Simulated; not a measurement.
```
Lu C
1.0
     4.88835    0.00000    0.00000
     0.00000    4.88835    0.00000
     0.00000    0.00000    4.88835
Lu C
4 3
Direct
  0.50000 0.00000 0.00000
  0.00000 0.50000 0.00000
  0.00000 0.00000 0.50000
  0.50000 0.50000 0.50000
  0.00000 0.50000 0.50000
  0.50000 0.00000 0.50000
  0.50000 0.50000 0.00000
```

Space group Pm-3m; a structure generated by program, which may or may not match a known phase.

Theory: DFT PBE, scalar-relativistic, plane waves, PAW.

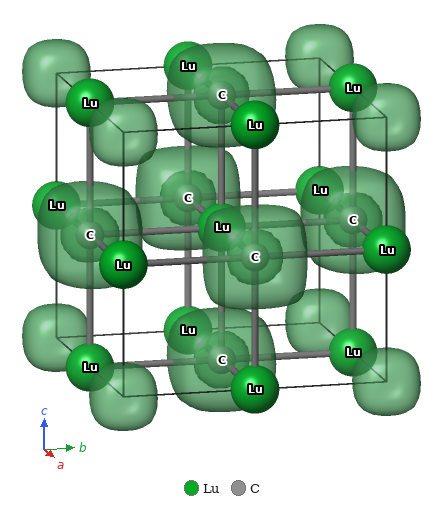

Lu$_{4}$C$_{3}$. Isosurface of the electron localisation function at 0.7 (green), seen slightly off an axis. Only the valence region is drawn (cores and ρ < 0.01 e/Å³ removed). Sticks mark near contacts.

**Where are the electrons localised?**

The ELF exceeds this value in three regions wrapped around C (the valence shell of each) and one pocket between the atoms, centred on no nucleus (multi-centre or interstitial), counted in one cell of 7 atoms. Any copies at cell faces, edges or corners count once.

Values along some short contacts:
Lu–C (2.44 Å): the ELF peaks at about 0.80 in the valence shell of C, 0.7 Å from its nucleus, and is about 0.20 at the midpoint; no localised pair shows between them.

Cost: the PBE cell relaxation behind this (7 atoms in its input) took 1.9 min of wall time on one thread of Arm Neoverse V1, with a peak memory of 0.52 GiB. Command: `dft run input.yaml --threads 1 --pin off --max-ram 2048MiB --backend cpu --events-out ev --progress --plain --runs-dir out`. The host was shared, so the time is rough. The program was a development build.
